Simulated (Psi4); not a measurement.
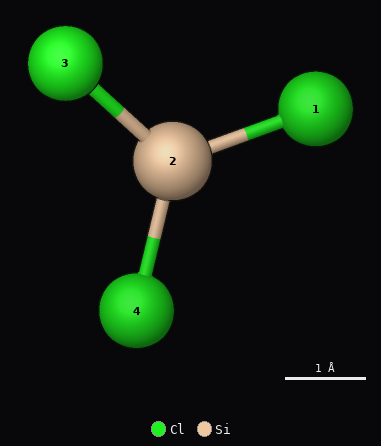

Figure 1. The structure as given in the input (ball-and-stick view, seen at a tilt; atoms are numbered from 1 in the order of the input). Bond lengths as drawn: Cl–Si 1.95 Å.

Frequency calculation, with input and output: SiCl3 (charge +1) (part 1 of 2)

- system: SiCl3, charge +1
- method: HF/6-31+G*, RHF (Psi4 1.11)

The geometry was optimised with hf/6-31+G*.

Input file (calc.in)
```
memory 1.6 GB

molecule molecule1 {
  1 1
  Cl    -2.94718096    -1.20812648     1.86922260
  Si    -0.01845884    -0.00791606    -0.01568851
  Cl     3.34325055    -1.27287794     0.80153112
  Cl    -0.45158785     2.45758505    -2.71811781
  units bohr
}

set basis 6-31+G*
set reference rhf
set t 600.0

frequencies('scf')
print_variables()
```

Run on 1 thread of Intel Xeon (Granite Rapids), 128 GiB of memory available, shared host.

Launch command:
```bash
psi4 -n 1 calc.in calc.out
```

What the program printed
```
Psi4 1.11 release

  Memory set to   1.490 GiB by Python driver.

gradient() will perform analytic gradient computation.

   => Loading Basis Set <=

    Name: 6-31+G*
    Role: ORBITAL
    Keyword: BASIS

         ---------------------------------------------------------
                                   SCF
                              RHF Reference
                        1 Threads,   1525 MiB Core
         ---------------------------------------------------------

  ==> Geometry <==

    Molecular point group: c1
    Full point group: C1

    Geometry (in Bohr), charge = 1, multiplicity = 1:

       Center              X                  Y                   Z               Mass
    ------------   -----------------  -----------------  -----------------  -----------------
         CL          -2.928684820518    -1.200296947746     1.884989677331    34.968852682000
         SI           0.000037299482    -0.000086527746     0.000078567331    27.976926534650
         CL           3.361746689482    -1.265048407746     0.817298197331    34.968852682000
         CL          -0.433091710518     2.465414582254    -2.702350732669    34.968852682000

  Running in c1 symmetry.

  Rotational constants: A =      0.08459  B =      0.08457  C =      0.04229 [cm^-1]
  Rotational constants: A =   2535.84673  B =   2535.22746  C =   1267.76853 [MHz]
  Nuclear repulsion =  329.711252897246709

  Charge       = 1
  Multiplicity = 1
  Electrons    = 64
  Nalpha       = 32
  Nbeta        = 32

  ==> Algorithm <==

  SCF Algorithm Type is DF.
  DIIS enabled.
  MOM disabled.
  Fractional occupation disabled.
  Guess Type is SAD.
  Energy threshold   = 1.00e-08
  Density threshold  = 1.00e-08
  Integral threshold = 1.00e-12

  ==> Primary Basis <==

  Basis Set: 6-31+G*
    Blend: 6-31+G*
    Number of shells: 40
    Number of basis functions: 92
    Number of Cartesian functions: 92
    Spherical Harmonics?: false
    Max angular momentum: 2

   => Loading Basis Set <=

    Name: (6-31+G* AUX)
    Role: JKFIT
    Keyword: DF_BASIS_SCF

  ==> Integral Setup <==

  DFHelper Memory: AOs need 0.042 GiB; user supplied 1.118 GiB.
  SCF_SUBTYPE=INCORE selected. In-core MEM_DF algorithm will be used.
  Using in-core AOs.

  ==> MemDFJK: Density-Fitted J/K Matrices <==

    J tasked:                   Yes
    K tasked:                   Yes
    wK tasked:                   No
    Memory [MiB]:              1144
    Algorithm:                 Core
    Schwarz Cutoff:           1E-12
    Mask sparsity (%):       2.1503
    Fitting Condition:        1E-10

   => Auxiliary Basis Set <=

  Basis Set: (6-31+G* AUX)
    Blend: HEAVY-AUG-CC-PVDZ-JKFIT
    Number of shells: 160
    Number of basis functions: 600
    Number of Cartesian functions: 600
    Spherical Harmonics?: false
    Max angular momentum: 3

  Minimum eigenvalue in the overlap matrix is 2.0933565715E-03.
  Reciprocal condition number of the overlap matrix is 2.5347949012E-04.
    Using symmetric orthogonalization.

  ==> Pre-Iterations <==

  SCF Guess: Superposition of Atomic Densities via on-the-fly atomic UHF (no occupation information).

   -------------------------
    Irrep   Nso     Nmo
   -------------------------
     A         92      92
   -------------------------
    Total      92      92
   -------------------------

  ==> Iterations <==

                           Total Energy        Delta E     RMS |[F,P]|

   @DF-RHF iter SAD: -1667.60494743967342   -1.66760e+03   0.00000e+00
   @DF-RHF iter   1: -1667.11774232279777    4.87205e-01   3.26695e-03 ADIIS/DIIS
   @DF-RHF iter   2: -1667.16614996155727   -4.84076e-02   1.80310e-03 ADIIS/DIIS
   @DF-RHF iter   3: -1667.18244408683836   -1.62941e-02   2.54983e-04 ADIIS/DIIS
   @DF-RHF iter   4: -1667.18310742678182   -6.63340e-04   6.37151e-05 DIIS
   @DF-RHF iter   5: -1667.18316607835641   -5.86516e-05   1.59458e-05 DIIS
   @DF-RHF iter   6: -1667.18316950160624   -3.42325e-06   3.16229e-06 DIIS
   @DF-RHF iter   7: -1667.18316963950679   -1.37901e-07   4.83349e-07 DIIS
   @DF-RHF iter   8: -1667.18316964289784   -3.39105e-09   9.51264e-08 DIIS
   @DF-RHF iter   9: -1667.18316964305200   -1.54159e-10   1.80473e-08 DIIS
   @DF-RHF iter  10: -1667.18316964305745   -5.45697e-12   2.12723e-09 DIIS
  Energy and wave function converged.

  ==> Post-Iterations <==

    Orbital Energies [Eh]
    ---------------------

    Doubly Occupied:

       1A   -105.085540     2A   -105.085528     3A   -105.085525
       4A    -69.180991     5A    -10.820087     6A    -10.820075
       7A    -10.820060     8A     -8.288963     9A     -8.288951
      10A     -8.288938    11A     -8.285811    12A     -8.285796
      13A     -8.285793    14A     -8.285429    15A     -8.285414
      16A     -8.285414    17A     -6.525996    18A     -4.633717
      19A     -4.631614    20A     -4.631612    21A     -1.403951
      22A     -1.356652    23A     -1.356633    24A     -0.936489
      25A     -0.822575    26A     -0.822565    27A     -0.768807
      28A     -0.732306    29A     -0.732294    30A     -0.715745
      31A     -0.715732    32A     -0.693604

    Virtual:

      33A     -0.192002    34A     -0.161710    35A     -0.074937
      36A     -0.058656    37A     -0.058650    38A     -0.056019
      39A     -0.019430    40A     -0.019417    41A     -0.004361
      42A      0.011046    43A      0.011049    44A      0.021882
      45A      0.021907    46A      0.032657    47A      0.051708
      48A      0.058589    49A      0.058590    50A      0.065640
      51A      0.106473    52A      0.106477    53A      0.250945
      54A      0.262588    55A      0.273526    56A      0.273531
      57A      0.397598    58A      0.397609    59A      0.483184
      60A      0.519080    61A      0.519105    62A      0.608726
      63A      0.608740    64A      0.623413    65A      0.623426
      66A      0.664196    67A      0.666349    68A      0.670564
      69A      0.705435    70A      0.725482    71A      0.725530
      72A      0.761026    73A      0.761050    74A      0.879143
      75A      0.891559    76A      0.892311    77A      0.892323
      78A      0.898571    79A      0.898584    80A      0.917905
      81A      0.966069    82A      1.041098    83A      1.041120
      84A      1.143352    85A      1.143401    86A      1.309028
      87A      1.441360    88A      1.441459    89A      2.978003
      90A      4.480216    91A      4.507228    92A      4.507250

    Final Occupation by Irrep:
              A
    DOCC [    32 ]
    NA   [    32 ]
    NB   [    32 ]

  @DF-RHF Final Energy: -1667.18316964305745

   => Energetics <=

    Nuclear Repulsion Energy =            329.7112528972467089
    One-Electron Energy =               -2947.8716337645087151
    Two-Electron Energy =                 950.9772112242046660
    Total Energy =                      -1667.1831696430574539

Computation Completed

Properties will be evaluated at   0.000000,   0.000000,   0.000000 [a0]

Properties computed using the SCF density matrix

 Multipole Moments:

 ------------------------------------------------------------------------------------
     Multipole            Electronic (a.u.)      Nuclear  (a.u.)        Total (a.u.)
 ------------------------------------------------------------------------------------

 L = 1.  Multiply by 2.5417464519 to convert [e a0] to [Debye]
 Dipole X            :          0.0001817            0.0000149            0.0001966
 Dipole Y            :         -0.0000755           -0.0000345           -0.0001100
 Dipole Z            :          0.0000425            0.0000314            0.0000738
 Magnitude           :                                                    0.0002371

 ------------------------------------------------------------------------------------

	total time  =          1 seconds =       0.02 minutes

         ------------------------------------------------------------
                                   SCF GRAD
         ------------------------------------------------------------

  ==> Geometry <==

    Molecular point group: c1
    Full point group: C1

    Geometry (in Bohr), charge = 1, multiplicity = 1:

       Center              X                  Y                   Z               Mass
    ------------   -----------------  -----------------  -----------------  -----------------
         CL          -2.928684820518    -1.200296947746     1.884989677331    34.968852682000
         SI           0.000037299482    -0.000086527746     0.000078567331    27.976926534650
         CL           3.361746689482    -1.265048407746     0.817298197331    34.968852682000
         CL          -0.433091710518     2.465414582254    -2.702350732669    34.968852682000

  Nuclear repulsion =  329.711252897246709

  ==> Basis Set <==

  Basis Set: 6-31+G*
    Blend: 6-31+G*
    Number of shells: 40
    Number of basis functions: 92
    Number of Cartesian functions: 92
    Spherical Harmonics?: false
    Max angular momentum: 2

  ==> DFJKGrad: Density-Fitted SCF Gradients <==

    Gradient:                    1
    J tasked:                  Yes
    K tasked:                  Yes
    wK tasked:                  No
    Integrals threads:           1
    Memory [MiB]:             1144
    Schwarz Cutoff:          1E-12
    Fitting Condition:       1E-10

   => Auxiliary Basis Set <=

  Basis Set: (6-31+G* AUX)
    Blend: HEAVY-AUG-CC-PVDZ-JKFIT
    Number of shells: 160
    Number of basis functions: 600
    Number of Cartesian functions: 600
    Spherical Harmonics?: false
    Max angular momentum: 3

  -Total Gradient:
     Atom            X                  Y                   Z
    ------   -----------------  -----------------  -----------------
       1       -0.000091933551    -0.000030436547     0.000051298586
       2        0.000051225813     0.000004401811    -0.000015135164
       3        0.000042157770    -0.000006438240    -0.000000090186
       4       -0.000001450049     0.000032472985    -0.000036073244

	total time  =          0 seconds =       0.00 minutes

  Based on options and gradient (rms=3.99E-05), recommend projecting translations and projecting rotations.
hessian() will perform analytic frequency computation.

   => Loading Basis Set <=

    Name: 6-31+G*
    Role: ORBITAL
    Keyword: BASIS

         ---------------------------------------------------------
                                   SCF
                              RHF Reference
                        1 Threads,   1525 MiB Core
         ---------------------------------------------------------

  ==> Geometry <==

    Molecular point group: c1
    Full point group: C1

    Geometry (in Bohr), charge = 1, multiplicity = 1:

       Center              X                  Y                   Z               Mass
    ------------   -----------------  -----------------  -----------------  -----------------
         CL          -2.928684820518    -1.200296947746     1.884989677331    34.968852682000
         SI           0.000037299482    -0.000086527746     0.000078567331    27.976926534650
         CL           3.361746689482    -1.265048407746     0.817298197331    34.968852682000
         CL          -0.433091710518     2.465414582254    -2.702350732669    34.968852682000

  Running in c1 symmetry.

  Rotational constants: A =      0.08459  B =      0.08457  C =      0.04229 [cm^-1]
  Rotational constants: A =   2535.84673  B =   2535.22746  C =   1267.76853 [MHz]
  Nuclear repulsion =  329.711252897246709

  Charge       = 1
  Multiplicity = 1
  Electrons    = 64
  Nalpha       = 32
  Nbeta        = 32

  ==> Algorithm <==

  SCF Algorithm Type is DF.
  DIIS enabled.
  MOM disabled.
  Fractional occupation disabled.
  Guess Type is SAD.
  Energy threshold   = 1.00e-08
  Density threshold  = 1.00e-08
  Integral threshold = 1.00e-12

  ==> Primary Basis <==

  Basis Set: 6-31+G*
    Blend: 6-31+G*
    Number of shells: 40
    Number of basis functions: 92
    Number of Cartesian functions: 92
    Spherical Harmonics?: false
    Max angular momentum: 2

   => Loading Basis Set <=

    Name: (6-31+G* AUX)
    Role: JKFIT
    Keyword: DF_BASIS_SCF

  ==> Integral Setup <==

  DFHelper Memory: AOs need 0.042 GiB; user supplied 1.118 GiB.
  SCF_SUBTYPE=INCORE selected. In-core MEM_DF algorithm will be used.
  Using in-core AOs.

  ==> MemDFJK: Density-Fitted J/K Matrices <==

    J tasked:                   Yes
    K tasked:                   Yes
    wK tasked:                   No
    Memory [MiB]:              1144
    Algorithm:                 Core
    Schwarz Cutoff:           1E-12
    Mask sparsity (%):       2.1503
    Fitting Condition:        1E-10

   => Auxiliary Basis Set <=

  Basis Set: (6-31+G* AUX)
    Blend: HEAVY-AUG-CC-PVDZ-JKFIT
    Number of shells: 160
    Number of basis functions: 600
    Number of Cartesian functions: 600
    Spherical Harmonics?: false
    Max angular momentum: 3

  Minimum eigenvalue in the overlap matrix is 2.0933565715E-03.
  Reciprocal condition number of the overlap matrix is 2.5347949012E-04.
    Using symmetric orthogonalization.

  ==> Pre-Iterations <==

  SCF Guess: Superposition of Atomic Densities via on-the-fly atomic UHF (no occupation information).

   -------------------------
    Irrep   Nso     Nmo
   -------------------------
     A         92      92
   -------------------------
    Total      92      92
   -------------------------

  ==> Iterations <==

                           Total Energy        Delta E     RMS |[F,P]|

   @DF-RHF iter SAD: -1667.60494743835307   -1.66760e+03   0.00000e+00
   @DF-RHF iter   1: -1667.11774232148059    4.87205e-01   3.26695e-03 ADIIS/DIIS
   @DF-RHF iter   2: -1667.16614996023736   -4.84076e-02   1.80310e-03 ADIIS/DIIS
   @DF-RHF iter   3: -1667.18244408551914   -1.62941e-02   2.54983e-04 ADIIS/DIIS
   @DF-RHF iter   4: -1667.18310742546169   -6.63340e-04   6.37151e-05 DIIS
   @DF-RHF iter   5: -1667.18316607703809   -5.86516e-05   1.59458e-05 DIIS
   @DF-RHF iter   6: -1667.18316950028475   -3.42325e-06   3.16229e-06 DIIS
   @DF-RHF iter   7: -1667.18316963818893   -1.37904e-07   4.83349e-07 DIIS
   @DF-RHF iter   8: -1667.18316964157884   -3.38991e-09   9.51264e-08 DIIS
   @DF-RHF iter   9: -1667.18316964173164   -1.52795e-10   1.80473e-08 DIIS
   @DF-RHF iter  10: -1667.18316964173664   -5.00222e-12   2.12723e-09 DIIS
  Energy and wave function converged.

  ==> Post-Iterations <==

    Orbital Energies [Eh]
    ---------------------

    Doubly Occupied:

       1A   -105.085540     2A   -105.085528     3A   -105.085525
       4A    -69.180991     5A    -10.820087     6A    -10.820075
       7A    -10.820060     8A     -8.288963     9A     -8.288951
      10A     -8.288938    11A     -8.285811    12A     -8.285796
      13A     -8.285793    14A     -8.285429    15A     -8.285414
      16A     -8.285414    17A     -6.525996    18A     -4.633717
      19A     -4.631614    20A     -4.631612    21A     -1.403951
      22A     -1.356652    23A     -1.356633    24A     -0.936489
      25A     -0.822575    26A     -0.822565    27A     -0.768807
      28A     -0.732306    29A     -0.732294    30A     -0.715745
      31A     -0.715732    32A     -0.693604

    Virtual:

      33A     -0.192002    34A     -0.161710    35A     -0.074937
      36A     -0.058656    37A     -0.058650    38A     -0.056019
      39A     -0.019430    40A     -0.019417    41A     -0.004361
      42A      0.011046    43A      0.011049    44A      0.021882
      45A      0.021907    46A      0.032657    47A      0.051708
      48A      0.058589    49A      0.058590    50A      0.065640
      51A      0.106473    52A      0.106477    53A      0.250945
      54A      0.262588    55A      0.273526    56A      0.273531
      57A      0.397598    58A      0.397609    59A      0.483184
      60A      0.519080    61A      0.519105    62A      0.608726
      63A      0.608740    64A      0.623413    65A      0.623426
      66A      0.664196    67A      0.666349    68A      0.670564
      69A      0.705435    70A      0.725482    71A      0.725530
      72A      0.761026    73A      0.761050    74A      0.879143
      75A      0.891559    76A      0.892311    77A      0.892323
      78A      0.898571    79A      0.898584    80A      0.917905
      81A      0.966069    82A      1.041098    83A      1.041120
      84A      1.143352    85A      1.143401    86A      1.309028
      87A      1.441360    88A      1.441459    89A      2.978003
      90A      4.480216    91A      4.507228    92A      4.507250

    Final Occupation by Irrep:
              A
    DOCC [    32 ]
    NA   [    32 ]
    NB   [    32 ]

  @DF-RHF Final Energy: -1667.18316964173664

   => Energetics <=

    Nuclear Repulsion Energy =            329.7112528972467089
    One-Electron Energy =               -2947.8716337633845797
    Two-Electron Energy =                 950.9772112244014579
    Total Energy =                      -1667.1831696417366402

Computation Completed

Properties will be evaluated at   0.000000,   0.000000,   0.000000 [a0]

Properties computed using the SCF density matrix

 Multipole Moments:

 ------------------------------------------------------------------------------------
     Multipole            Electronic (a.u.)      Nuclear  (a.u.)        Total (a.u.)
 ------------------------------------------------------------------------------------
```

Cost: the Psi4 run behind this (4 atoms in its input) needed 43 s of wall time on one thread of Intel Xeon 6975P-C (Granite Rapids). The machine was shared with other jobs, which can slow a run.
